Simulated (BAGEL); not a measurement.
# B2F4: HF/6-31G(d) (density fitting with qzvpp-jkfit, spherical functions)

Aim: the vertical singlet–triplet gap of B2F4 at HF/6-31G* (density fitting with qzvpp-jkfit, spherical functions), from 2 runs. 

Program for the calculation: BAGEL 1.2.2.

### Step 1. Starting point

B2F4: 6 atoms, total charge 0, spin state singlet. The shape is that of a GFN2-xTB optimisation.

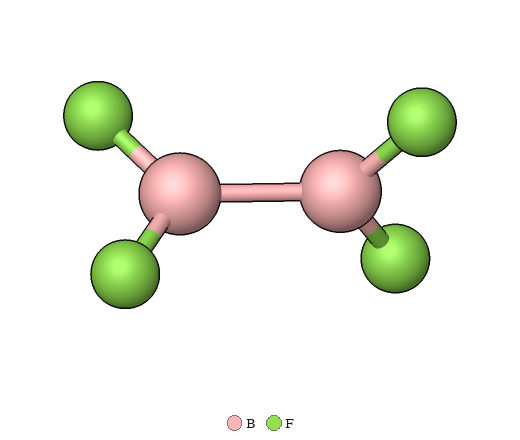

Viewed from a chosen angle; boron pink, fluorine green.

### Step 2. The energy at HF/6-31G(d) (density fitting with qzvpp-jkfit, spherical functions)

calc.json

```json
{ "bagel" : [

{
  "title" : "molecule",
  "basis" : "6-31gs.json",
  "df_basis" : "qzvpp-jkfit",
  "angstrom" : true,
  "geometry" : [
    { "atom" : "B", "xyz" : [   -0.399670,   -0.717120,   -0.252320 ] },
    { "atom" : "F", "xyz" : [    0.169780,   -1.653840,   -0.981170 ] },
    { "atom" : "F", "xyz" : [   -1.650490,   -0.999850,    0.044010 ] },
    { "atom" : "B", "xyz" : [    0.400090,    0.716480,    0.253290 ] },
    { "atom" : "F", "xyz" : [    0.417730,    1.829460,   -0.449240 ] },
    { "atom" : "F", "xyz" : [    1.062560,    0.824870,    1.385430 ] }
  ]
},
{
  "title" : "hf"
},
{
  "title" : "print",
  "file" : "orbitals.molden",
  "orbitals" : true
}

]}
```

The basis set 6-31G* is read from a file made from the Basis Set Exchange's data (not shown).

Started as:

```bash
$ BAGEL_NUM_THREADS=1 BAGEL calc.json > calc.out
```

What it wrote:

```text
* using 1 threads per process

  ===============================================================
  ===============================================================

  *** Geometry ***

  { "atom" : "B", "xyz" : [     -0.755267,     -1.355160,     -0.476816 ] },
  { "atom" : "F", "xyz" : [      0.320838,     -3.125305,     -1.854143 ] },
  { "atom" : "F", "xyz" : [     -3.118974,     -1.889443,      0.083167 ] },
  { "atom" : "B", "xyz" : [      0.756061,      1.353951,      0.478649 ] },
  { "atom" : "F", "xyz" : [      0.789395,      3.457178,     -0.848941 ] },
  { "atom" : "F", "xyz" : [      2.007947,      1.558778,      2.618083 ] },

  Number of auxiliary basis functions:      458

  Since a DF basis is specified, we compute 2- and 3-index integrals:
    o Being stored without compression. Storage requirement is 0.026 GB

  Number of basis functions:       84
  Number of electrons      :       46

    * METHOD: MOLECULE                             0.18

  *** RHF ***

  === Nuclear Repulsion ===
   203.2186267658

      * DIIS with orbital gradients will be used.

  === RHF iteration (6-31gs.json) ===
      0       -447.03672703          0.02604501           0.05
      1       -447.24021696          0.01717097           0.05
      2       -447.35677567          0.00119831           0.05
      3       -447.35784759          0.00011684           0.05
      4       -447.35785995          0.00002137           0.05
      5       -447.35786038          0.00000551           0.05
      6       -447.35786041          0.00000130           0.05
      7       -447.35786041          0.00000027           0.05
      8       -447.35786041          0.00000012           0.05
      9       -447.35786041          0.00000003           0.05
     10       -447.35786041          0.00000001           0.05
    * SCF iteration converged.

    * Permanent dipole moment:
           (   -0.000434,     0.000971,    -0.001713) a.u.

    * METHOD: HF                                   0.66

    * METHOD: PRINT                                0.01

  ===============================================================
```

Wall time 1.1 s (1 thread of Arm Neoverse V2, shared host); peak memory 0.11 GiB.

### Step 3. The triplet, same level

input.json

```json
{ "bagel": [

{
  "title": "molecule",
  "basis": "6-31gs.json",
  "df_basis": "qzvpp-jkfit",
  "angstrom": "true",
  "geometry": [
    { "atom": "B", "xyz": [   -0.399670,   -0.717120,   -0.252320 ] },
    { "atom": "F", "xyz": [    0.169780,   -1.653840,   -0.981170 ] },
    { "atom": "F", "xyz": [   -1.650490,   -0.999850,    0.044010 ] },
    { "atom": "B", "xyz": [    0.400090,    0.716480,    0.253290 ] },
    { "atom": "F", "xyz": [    0.417730,    1.829460,   -0.449240 ] },
    { "atom": "F", "xyz": [    1.062560,    0.824870,    1.385430 ] }
  ]
},
{
  "title": "uhf",
  "nopen": 2
},
{
  "title": "print",
  "file": "orbitals.molden",
  "orbitals": "true"
}

]}
```

The basis set 6-31G* is read from a file made from the Basis Set Exchange's data (not shown).

Started as:

```bash
$ BAGEL_NUM_THREADS=1 BAGEL input.json > input.out
```

What it wrote:

```text
* using 1 threads per process

  ===============================================================
  ===============================================================

  *** Geometry ***

  { "atom" : "B", "xyz" : [     -0.755267,     -1.355160,     -0.476816 ] },
  { "atom" : "F", "xyz" : [      0.320838,     -3.125305,     -1.854143 ] },
  { "atom" : "F", "xyz" : [     -3.118974,     -1.889443,      0.083167 ] },
  { "atom" : "B", "xyz" : [      0.756061,      1.353951,      0.478649 ] },
  { "atom" : "F", "xyz" : [      0.789395,      3.457178,     -0.848941 ] },
  { "atom" : "F", "xyz" : [      2.007947,      1.558778,      2.618083 ] },

  Number of auxiliary basis functions:      458

  Since a DF basis is specified, we compute 2- and 3-index integrals:
    o Being stored without compression. Storage requirement is 0.026 GB

  Number of basis functions:       84
  Number of electrons      :       46

    * METHOD: MOLECULE                             0.18

  *** Open-shell HF ***

  === Nuclear Repulsion ===
   203.2186267658

      * DIIS with orbital gradients will be used.

  === UHF iteration (6-31gs.json) ===
      0       -446.78528129          0.04749290           0.10
      1       -446.96692456          0.03376638           0.10
      2       -447.04077458          0.02136664           0.10
      3       -447.09010896          0.00151295           0.10
      4       -447.09142907          0.00048910           0.10
      5       -447.09160095          0.00019638           0.10
      6       -447.09165252          0.00004559           0.11
      7       -447.09165912          0.00001641           0.11
      8       -447.09166037          0.00000866           0.11
      9       -447.09166060          0.00000728           0.11
     10       -447.09166071          0.00000715           0.10
     11       -447.09166071          0.00000715           0.10
     12       -447.09166074          0.00000725           0.10
     13       -447.09166049          0.00000632           0.10
     14       -447.09166021          0.00000505           0.10
     15       -447.09165998          0.00000322           0.10
     16       -447.09165991          0.00000170           0.10
     17       -447.09165991          0.00000074           0.10
     18       -447.09165991          0.00000024           0.10
     19       -447.09165991          0.00000012           0.10
     20       -447.09165991          0.00000008           0.10
     21       -447.09165991          0.00000007           0.10
     22       -447.09165991          0.00000007           0.10
     23       -447.09165991          0.00000007           0.10
     24       -447.09165991          0.00000007           0.10
     25       -447.09165991          0.00000007           0.10
     26       -447.09165991          0.00000007           0.10
     27       -447.09165991          0.00000007           0.10
     28       -447.09165991          0.00000007           0.11
     29       -447.09165991          0.00000006           0.10
     30       -447.09165991          0.00000006           0.10
     31       -447.09165991          0.00000003           0.10
     32       -447.09165991          0.00000002           0.10
     33       -447.09165991          0.00000001           0.10
     34       -447.09165991          0.00000000           0.10
    * SCF iteration converged.

    * S^2 (UHF) is 2.0054

    * Permanent dipole moment:
           (    0.000456,     0.001585,    -0.001029) a.u.

    * METHOD: UHF                                  3.73

    * METHOD: PRINT                                0.01

  ===============================================================
```

Wall time 4.2 s (1 thread of Arm Neoverse V2, shared host); peak memory 0.11 GiB.

### Step 4. Outcome

At HF/6-31G* (density fitting with qzvpp-jkfit, spherical functions):

```
                                        quantity          value
                           singlet: total energy  -447.35786 Eh
                          singlet: dipole moment         0.01 D
                            singlet: HOMO energy      -14.31 eV
                            singlet: LUMO energy        3.36 eV
                          singlet: HOMO–LUMO gap       17.68 eV
                           triplet: total energy  -447.09166 Eh
                          triplet: dipole moment         0.00 D
                                   triplet: ⟨S²⟩          2.005
vertical energy of the triplet above the singlet       7.244 eV
```

At this shape the triplet lies 7.24 eV (699 kJ/mol) above the singlet.
